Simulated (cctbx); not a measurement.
# Bonding in the diffraction of BaPbO₃

BaPbO₃, cubic, space group Pm3̄m (No. 221); a = 4.347 Å. Static structure factors of the conventional cell, from a PBE density from GPAW (a 550 eV cutoff and 4 × 4 × 4 k-points), are set against those of free spherical atoms at the same places. The cell and the atoms were relaxed with PBE first. The right panel gives the relative changes of the structure factors for X-rays and for electrons, without the weakest reflections.

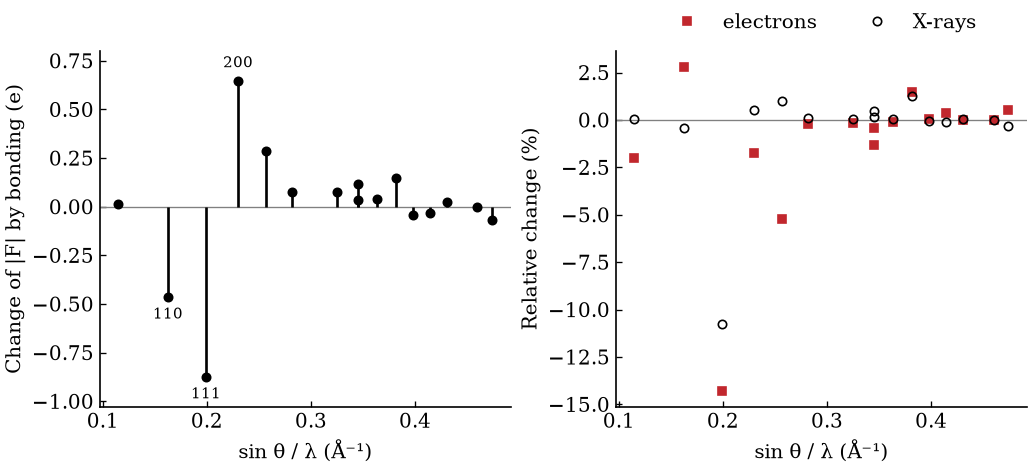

Among the reflections shown the largest change is on 111: |F| goes from 8.12 to 7.25 e, a change of −10.8 %. Past 0.33 Å⁻¹ no reflection shown changes by more than 0.15 e. The outer electrons, which bonding moves, are spread out in space, so they scatter to low angles; the compact cores rule the rest.

The run says nothing on whether this crystal structure is the stable one.

Values given without a source come from calculations.

Wall times in the study that this comes from, which may hold more runs than are used here (BaPbO3), on shared hosts:

| program | run | level | atoms | k-mesh | cutoff | hardware | wall time |
| --- | --- | --- | --- | --- | --- | --- | --- |
| GPAW | SCF and density | PBE | 5 | 4×4×4 | 550 eV | 4 MPI ranks of Intel Xeon Platinum 8375C at 2.90GHz (Ice Lake) | 7.6 s |
| cctbx | structure factors | – | – | – | – | 1 thread of Intel Xeon Platinum 8375C at 2.90GHz (Ice Lake) | 0.22 s |

Each time is that of one step. Some steps read the files of earlier runs, which need not all be listed here.
